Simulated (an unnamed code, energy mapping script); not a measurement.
# NaNiO2 in the alpha-NaFeO2 structure: energy mapping under r²SCAN0

How strongly do the moments of NaNiO2 in the alpha-NaFeO2 structure couple under r²SCAN0? The plan is to run several orders and fit a Heisenberg model.

Main program and level: unnamed code; r²SCAN0; plane waves, collinear spin, no spin–orbit coupling.

## (1) Starting point

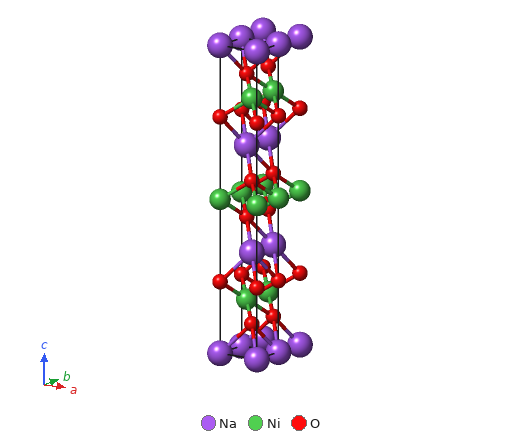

The starting structure, seen slightly off an axis (sodium purple, nickel green, oxygen red). 1×2×1 cells are drawn. This picture shows the conventional cell, with its axes. Bonds to atoms that aren't drawn are left out. Some periodic images of atoms are drawn too.

This cell was built for the study (alpha-NaFeO2 prototype, lattice guessed from radii), not taken from an experiment; the compound need not form in this structure.

The cell was relaxed beforehand in the unnamed code under PBE with U = 4.8 eV on Ni d, ortho-atomic projectors, D3(BJ) dispersion, from parallel moments.

A hybrid functional removes part of the self-interaction of all shells with no element-specific parameter, at many times the cost.

## (2) Order 1: parallel, cell A of 8 atoms

Each cell gets its own parallel run on the same mesh, so that most of the mesh error cancels in the differences.

input.yaml

```yaml
crystal:
  lattice:
    - [-1.489964915, 2.580694934, 0.0]
    - [-4.469894745, -2.580694934, 0.0]
    - [1.489964915, 0.860231645, 5.228260566]
  atoms:
    - { symbol: Na, position: [0.5, 0.5, 0.0] }
    - { symbol: Na, position: [0.0, 0.0, 0.0] }
    - { symbol: Ni, position: [0.5, 0.0, 0.5], spin: 2.0 }
    - { symbol: Ni, position: [0.0, 0.5, 0.5], spin: 2.0 }
    - { symbol: O, position: [0.5, 0.732318707, 0.696956121] }
    - { symbol: O, position: [0.0, 0.232318707, 0.696956121] }
    - { symbol: O, position: [0.5, 0.267681293, 0.303043879] }
    - { symbol: O, position: [0.0, 0.767681293, 0.303043879] }
magnetization:
  spin_polarized: true
kpoints:
  mp_grid: { grid: [7, 4, 4] }
hamiltonian:
  xc: r2scan0
scf:
  occupations: { method: fermi_dirac, width: 0.05 }
output:
  eigenvalues: true
```

On the command line:

```console
dft run input.yaml --threads 4 --pin off --max-ram 8192MiB --backend cpu --events-out ev --progress --plain --runs-dir out
```

Numbers of over 12 decimals in the logs are rounded to 6 here.

The log of the run:

```text
Engine: dft, aarch64-unknown-linux-gnu
Pseudopotentials: kind: paw
Pseudopotential: Na, paw, valence charge 9, recommended cutoff 500 eV (meta_gga), Na.paw
Pseudopotential: Ni, paw, valence charge 18, recommended cutoff 500 eV (meta_gga), Ni.paw
Pseudopotential: O, paw, valence charge 6, recommended cutoff 500 eV (meta_gga), O.paw
Functional definition: r2SCAN0
  parameter a = 0.25
  parameter k0 = 0.174
  parameter k1 = 0.065
  parameter a1 = 4.9479
  exchange = (1 - a)*r2scan_x(k0 = k0, k1 = k1, a1 = a1) + a*exact_x
  correlation = r2scan_c
Crystal: 8 atoms, lattice volume = 80.414 Å³
Basis set: ecut = 500 eV, 2057 PW (Γ), exchange–correlation on 96×160×180 points (64 copies of the dense FFT grid, shifted against one another)
Bands: 50, of which v1, the nominal top of the filled ones, is band 39 counted from 1 (38 counted from 0)
Symmetry: 8 space group operations
Space group: R-3m (ITA 166), of the structure as read, at distance tolerance 4.3e-5 Å
Magnetic group: BNS 166.97 (UNI 1327), of the structure as read, at distance tolerance 4.3e-5 Å
k-points: 40 of 112
Non-local potential: Na, projectors of the file, l = 0: 3, l = 1: 2, l = 2: 1
Non-local potential: Ni, projectors of the file, l = 0: 3, l = 1: 2, l = 2: 3, l = 3: 1
Non-local potential: O, projectors of the file, l = 0: 2, l = 1: 2, l = 2: 1
PAW form: soft (Blöchl's): semilocal exchange-correlation on the pseudo side does not see the compensation charge
PAW frozen core: Na, regenerated for the run's functional, and the local potential with it (the file was generated under x = pbe(κ = 0.804, μ = 0.219515), c = pbe(β = 0.066725))
PAW frozen core: Ni, regenerated for the run's functional, and the local potential with it (the file was generated under x = pbe(κ = 0.804, μ = 0.219515), c = pbe(β = 0.066725))
PAW frozen core: O, regenerated for the run's functional, and the local potential with it (the file was generated under x = pbe(κ = 0.804, μ = 0.219515), c = pbe(β = 0.066725))
PAW one-centre angular grid: Na, 302 points (default); XC on 339 of its mesh's 2595 points in the sphere
PAW one-centre angular grid: Ni, 590 points (default); XC on 160 Gauss nodes
PAW one-centre angular grid: O, 302 points (default); XC on 160 Gauss nodes
Initial density: superposition of atomic densities (chi_scale 0.1, normalization cell, long waves kept (reshape's long-wave potential 0.11 eV rms))
Starting moments: Σ|m| = 4 μB on 2 of 8 sites
Initial wavefunctions: pseudopotential atomic-orbital guess
Functional: x = r2scan, c = r2scan; τ floored in thin density (d = 2e-4 eV/Å³), warm-up for x = 0.75 r2scan + 0.25 exact, c = r2scan; τ floored in thin density (d = 2e-4 eV/Å³)
iter 1 solved again at ethr=5.87e-2 eV; its pass at ethr=1.00e-1 eV (dr2=4.58e1 eV) is discarded
SCF iter   1: F=—  HF=-16946.512386 eV  |F-HF|=—  |Δ(HF+E_count)|=         —  Δρ=2.28e-1 (↑6.62e-2 ↓2.28e-1)  dr2=4.50e1  dr2_τ=1.47e-1  dr2_m=6.48e0  M=1.889 μB ∫|m|=1.924 μB  β_m=0.30  ethr=5.87e-2  ⟨swp⟩=2.0  Hψ=19382  notcnv=0
preconditioner: auto → Kerker (q_TF=auto, 2.714 Å⁻¹)  [metal: Δε(μ)=0.008 eV  Ē_g=18.350 eV  σ=0.050 eV  W_gap=0.04  n_scr=30 (ndim 8)  ℏωp=31.5 eV  f_vac=0.000  D(μ)=4.44/eV (n_scr^D=44)]
spin=Collinear: Kerker preconditioning applied to the charge; magnetization (m = ρ↑ − ρ↓) channel mixes plain (no charge-response kernel on spin).
iter 2 solved again at ethr=5.30e-3 eV; its pass at ethr=5.77e-2 eV (dr2=4.13e0 eV) is discarded
SCF iter   2: F=—  HF=-16942.075105 eV  |F-HF|=—  |Δ(HF+E_count)|=    4.44e0  Δρ=6.95e-2 (↑6.95e-2 ↓5.53e-2)  dr2=4.17e0  dr2_τ=1.75e-1  dr2_m=1.05e0  M=2.071 μB ∫|m|=2.172 μB  β_m=0.30  ethr=5.30e-3  ⟨swp⟩=2.6  Hψ=16815  notcnv=0  defer=1
SCF iter   3: F=—  HF=-16942.295843 eV  |F-HF|=—  |Δ(HF+E_count)|=   2.21e-1  Δρ=4.68e-2 (↑3.48e-2 ↓4.68e-2)  dr2=1.55e0  dr2_τ=3.17e-2  dr2_m=6.10e-1  M=2.000 μB ∫|m|=2.155 μB  β_m=0.30  ethr=5.30e-3  ⟨swp⟩=3.0  Hψ=8727  notcnv=0  defer=1
SCF iter   4: F=—  HF=-16942.661997 eV  |F-HF|=—  |Δ(HF+E_count)|=   3.66e-1  Δρ=2.00e-2 (↑2.00e-2 ↓1.99e-2)  dr2=2.71e-1  dr2_τ=4.81e-3  dr2_m=2.35e-1  M=2.000 μB ∫|m|=2.232 μB  β_m=1.00  ethr=1.99e-3  ⟨swp⟩=4.4  Hψ=11086  notcnv=0  defer=17
SCF iter   5: F=—  HF=-16942.642259 eV  |F-HF|=—  |Δ(HF+E_count)|=   1.97e-2  Δρ=1.38e-2 (↑9.93e-3 ↓1.38e-2)  dr2=5.43e-1  dr2_τ=1.67e-3  dr2_m=6.41e-3  M=2.000 μB ∫|m|=2.333 μB  β_m=1.00  ethr=3.47e-4  ⟨swp⟩=3.4  Hψ=10241  notcnv=0  defer=15
SCF iter   6: F=—  HF=-16942.598574 eV  |F-HF|=—  |Δ(HF+E_count)|=   4.37e-2  Δρ=1.23e-2 (↑1.17e-2 ↓1.23e-2)  dr2=2.66e-1  dr2_τ=4.36e-3  dr2_m=4.88e-4  M=2.000 μB ∫|m|=2.352 μB  β_m=0.30  ethr=3.47e-4  ⟨swp⟩=4.7  Hψ=10599  notcnv=0  defer=30
SCF iter   7: F=—  HF=-16942.655893 eV  |F-HF|=—  |Δ(HF+E_count)|=   5.73e-2  Δρ=8.92e-3 (↑8.21e-3 ↓8.92e-3)  dr2=1.50e-1  dr2_τ=6.84e-4  dr2_m=4.34e-4  M=2.000 μB ∫|m|=2.351 μB  β_m=0.30  ethr=3.41e-4  ⟨swp⟩=2.7  Hψ=8085  notcnv=0  defer=16
Mixer restart at iter 7: flushing history
spin-set hold released at iteration 7 (site moments contracting): the magnetisation degrees of freedom join the quasi-Newton model from the next iteration; the mixer history was flushed
[...]
SCF 1 converged in 19 iterations: F = -16942.697219 eV  dr2 = 7.72e-11
[...]
preconditioner: auto → none  [insulator: Δε(μ)=0.186 eV  Ē_g=21.078 eV  σ=0.050 eV  W_gap=0.53  n_scr=30 (ndim 8)  ℏωp=31.5 eV  f_vac=0.071  D(μ)=0.28/eV (n_scr^D=0)]
[...]
SCF 6 stopped early in 6 iterations: F = -16935.127814 eV  dr2 = 1.77e-4
hybrid outer 5: dexx = +6.667e-3 eV, tail = inf eV, Δε = 2.45e-1 eV (about 2.48e-1 eV left of the loop's levels)
Frozen-core exchange: fock
[...]
preconditioner: auto → none  [insulator: Δε(μ)=0.285 eV  Ē_g=21.095 eV  σ=0.050 eV  W_gap=0.62  n_scr=30 (ndim 8)  ℏωp=31.5 eV  f_vac=0.071  D(μ)=0.27/eV (n_scr^D=0)]
[...]
SCF iter  23: F=-16935.133470 eV  HF=-16935.133470 eV  |F-HF|=8.15e-8  |Δ(HF+E_count)|=   7.17e-6  Δρ=4.38e-5 (↑4.38e-5 ↓3.08e-5)  dr2=1.08e-6  dr2_τ=1.04e-8  dr2_m=8.17e-7  M=2.000 μB ∫|m|=3.831 μB  ethr=4.74e-12  ⟨swp⟩=5.0  Hψ=16897  notcnv=0  defer=5
SCF 7 stopped early in 23 iterations: F = -16935.133470 eV  dr2 = 1.08e-6
hybrid outer 6: dexx = +2.834e-2 eV, tail = inf eV, Δε = 4.74e-1 eV (about 7.58e0 eV left of the loop's levels)
Frozen-core exchange: fock
SCF iter   1: F=—  HF=-16935.133693 eV  |F-HF|=—  |Δ(HF+E_count)|=         —  Δρ=5.34e-5 (↑5.34e-5 ↓3.34e-5)  dr2=4.12e-6  dr2_τ=2.37e-8  dr2_m=2.15e-7  M=2.000 μB ∫|m|=3.831 μB  β_m=0.30  ethr=1.36e-7  ⟨swp⟩=2.8  Hψ=8513  notcnv=0
preconditioner: auto → none  [insulator: Δε(μ)=0.300 eV  Ē_g=21.090 eV  σ=0.050 eV  W_gap=0.54  n_scr=30 (ndim 8)  ℏωp=31.5 eV  f_vac=0.071  D(μ)=0.21/eV (n_scr^D=0)]
iter 2 solved again at ethr=3.71e-10 eV; its pass at ethr=4.50e-9 eV (dr2=2.90e-7 eV) is discarded
SCF iter   2: F=—  HF=-16935.133693 eV  |F-HF|=—  |Δ(HF+E_count)|=   2.08e-7  Δρ=2.27e-5 (↑2.27e-5 ↓1.41e-5)  dr2=7.61e-7  dr2_τ=1.96e-8  dr2_m=1.48e-7  M=2.000 μB ∫|m|=3.831 μB  β_m=0.29  ethr=3.71e-10  ⟨swp⟩=2.1  Hψ=16647  notcnv=0  defer=3
SCF iter   3: F=—  HF=-16935.133693 eV  |F-HF|=—  |Δ(HF+E_count)|=   2.61e-7  Δρ=1.92e-5 (↑1.92e-5 ↓1.01e-5)  dr2=4.53e-7  dr2_τ=5.11e-9  dr2_m=1.29e-7  M=2.000 μB ∫|m|=3.831 μB  β_m=0.65  ethr=3.69e-10  ⟨swp⟩=3.0  Hψ=7693  notcnv=0  defer=3
SCF iter   4: F=—  HF=-16935.133695 eV  |F-HF|=—  |Δ(HF+E_count)|=   1.47e-6  Δρ=1.49e-5 (↑1.49e-5 ↓8.49e-6)  dr2=2.77e-7  dr2_τ=1.66e-9  dr2_m=7.52e-8  M=2.000 μB ∫|m|=3.831 μB  β_m=0.82  ethr=5.15e-11  ⟨swp⟩=4.2  Hψ=11807  notcnv=0  defer=3
SCF iter   5: F=—  HF=-16935.133697 eV  |F-HF|=—  |Δ(HF+E_count)|=   1.92e-6  Δρ=8.32e-6 (↑8.32e-6 ↓5.43e-6)  dr2=6.68e-8  dr2_τ=1.03e-9  dr2_m=2.22e-8  M=2.000 μB ∫|m|=3.831 μB  β_m=0.91  ethr=5.12e-11  ⟨swp⟩=4.8  Hψ=13420  notcnv=0  defer=3
SCF iter   6: F=-16935.133697 eV  HF=-16935.133697 eV  |F-HF|=1.67e-10  |Δ(HF+E_count)|=   4.23e-7  Δρ=3.47e-6 (↑3.47e-6 ↓3.46e-6)  dr2=1.79e-8  dr2_τ=2.17e-10  dr2_m=6.08e-9  M=2.000 μB ∫|m|=3.831 μB  ethr=2.51e-11  ⟨swp⟩=5.0  Hψ=13411  notcnv=0  defer=3
SCF 8 converged in 6 iterations: F = -16935.133697 eV  dr2 = 1.79e-8
hybrid outer 7: dexx = +2.606e-5 eV, tail = inf eV, magnetization grown 1.0193 times (not accepted), Δε = 8.66e-3 eV (about 2.05e-3 eV left of the loop's levels)
Frozen-core exchange: fock
SCF iter   1: F=—  HF=-16935.133697 eV  |F-HF|=—  |Δ(HF+E_count)|=         —  Δρ=5.55e-6 (↑5.55e-6 ↓5.16e-6)  dr2=1.45e-8  dr2_τ=4.57e-10  dr2_m=1.54e-8  M=2.000 μB ∫|m|=3.831 μB  β_m=0.30  ethr=6.65e-10  ⟨swp⟩=4.4  Hψ=8474  notcnv=0
preconditioner: auto → none  [insulator: Δε(μ)=0.296 eV  Ē_g=21.090 eV  σ=0.050 eV  W_gap=0.54  n_scr=30 (ndim 8)  ℏωp=31.5 eV  f_vac=0.071  D(μ)=0.21/eV (n_scr^D=0)]
SCF iter   2: F=-16935.133697 eV  HF=-16935.133697 eV  |F-HF|=7.29e-9  |Δ(HF+E_count)|=   1.20e-8  Δρ=4.35e-6 (↑4.15e-6 ↓4.35e-6)  dr2=7.23e-9  dr2_τ=2.72e-10  dr2_m=1.03e-8  M=2.000 μB ∫|m|=3.831 μB  ethr=1.42e-11  ⟨swp⟩=4.0  Hψ=9297  notcnv=0  defer=3
SCF 9 converged in 2 iterations: F = -16935.133697 eV  dr2 = 7.23e-9
hybrid outer 8: dexx = +1.033e-8 eV, tail = 1.65e-7 eV, Δε = 1.69e-4 eV (about 7.62e-4 eV left of the loop's levels)
this state was not tested for a lower state beside it, because the functional holds exact exchange (a hybrid, or Hartree-Fock), whose exchange loop this test does not read (fock_operator); the stability check (scf.self_checks: high) cannot read this state: a pseudopotential is PAW: the check reads norm-conserving sets alone
hybrid SCF converged: 8 outer / 62 inner (+19 warm-up), last move |dexx| = 1.03e-8 eV, tail = 1.65e-7 eV
Magnetization: 2.0000 μB (40.0000 up, 38.0000 down)
Absolute magnetization: 3.8380 μB (∫|ρ↑−ρ↓|, with the PAW one-centre terms)
Spin contamination: 0.6604 ħ² per cell (⟨S²⟩ above its minimum at these occupations)
Per-site moments (μB) at R_I (Å): [(0.00508955, 0.964782), (0.00508955, 0.964782), (1.353302, 0.827096), (1.353302, 0.827096), (-0.200300, 0.827096), (-0.200300, 0.827096), (-0.200300, 0.827096), (-0.200300, 0.827096)]
Free energy (F): -16935.133697 eV
Frozen-core exchange: fock
Harris-Foulkes:  -16935.133697 eV  (|F-HF|=7.29e-9)
Internal energy: -16935.132005 eV  (E = F + TS)
E sigma→0 (E₀):  -16935.132851 eV
Entropy (-TS):   -0.001692 eV (-0.212 meV/atom)
Fermi energy:    8.176794 eV
--- Per-component energies (eV) ---
  E_band       = -1519.617525
  E_kinetic    = 1495.404947
  E_local      = -12514.936435  (includes V_loc(G=0)·N_el)
  E_nonlocal   = 1701.031214
  E_hartree    = 5050.298262
  E_xc         = -404.668510
  E_vxc        = -579.840698  (∫ρ·V_xc dr)
  E_exx        = -389.117128  (= α·E_x^exact, valence–valence)
  E_paw        = -4179.084672  (= ΣΔE_a)
  E_vpaw       = -978.718909  (= ΣTr[D̂ρ^β])
  E_aug_tail   = 0.004426  (compensation charges beyond the density's cutoff)
  E_vtau       = 35.079996  (kinetic-family band-sum trace: ∫τ·v_τ [+ j·A + Jᵃ·Aᵃ] dr)
  E_ewald      = -7692.912555
  E_core_change = -1.151555  (= ΣΔE_core)
  E_smearing   = -0.001692  (= −TS)
  E_closure    = -0.000000  (closes the sum)
  Σ components = -16935.133697   (vs F -16935.133697, Δ=0.00e0)
--- Band table (eV; the first three rows and the last of 80) ---
  k-point 0 ↑: bands = [... 35 lower, 5.6728, 6.6372, 6.7778, 7.1915, 9.5287, 9.5671, 9.6217, 14.1935, ... 7 higher]
  k-point 1 ↑: bands = [... 35 lower, 5.3026, 6.5957, 6.7381, 7.0477, 9.5570, 9.5648, 9.6524, 14.9413, ... 7 higher]
  k-point 2 ↑: bands = [... 35 lower, 5.1300, 6.5552, 6.7011, 6.9057, 9.5470, 9.5995, 9.6815, 16.3973, ... 7 higher]
  k-point 39 ↓: bands = [... 35 lower, 5.0886, 5.3891, 5.3891, 13.5146, 13.5146, 13.5692, 13.5692, 17.9813, ... 7 higher]
```

Wall time 6 min (4 threads of Arm Neoverse V2, shared host); peak memory 4.3 GiB.

The column dr2 measures how far the density is from self-consistency, as an energy; F and HF (Harris–Foulkes) agree once it is small.

Spin moment in the sphere by atom:

```tsv
atom	spin moment in the sphere (μB)
Na1	0.01
Na2	0.01
Ni3	1.35
Ni4	1.35
O5	-0.20
O6	-0.20
O7	-0.20
O8	-0.20
```

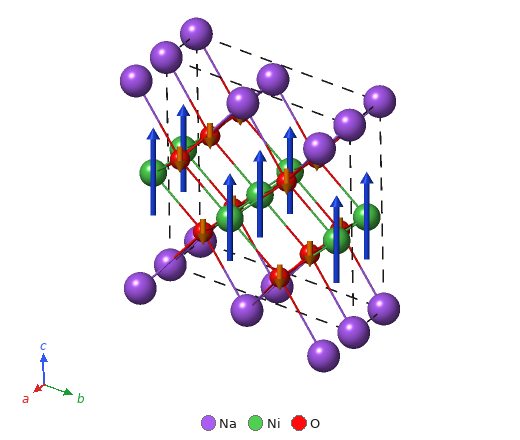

Spin moment in the sphere as arrows, the longest 1.35 μB. Up and down stand for the sign. Arrows give size and sign along the axis of quantisation, drawn up and down the page. Each arrow also spans its atom, so small moments look longer than they are. The two directions have two colours. 2×1×1 cells are drawn. Some periodic images of atoms are drawn too.

The run ends ferromagnetic.

(Part 1 of 2 ends here.)

[Logs and program files are shortened in this print: banners, set-up blocks, solver, clock and traceback lines can be left out without a mark of their own.]

[Logs are printed without paths, hosts, clocks, repeated set-up lines and the standing remarks that a program may print on its own settings, such as how far it seeks lower states.]

[Hosts, paths, dates, database ids (printed as entryN), source tags and the programs' standing remarks are cut or masked in the printed files.]

[Where a cell is said to come from a database of computed structures, the database is the Materials Project.]
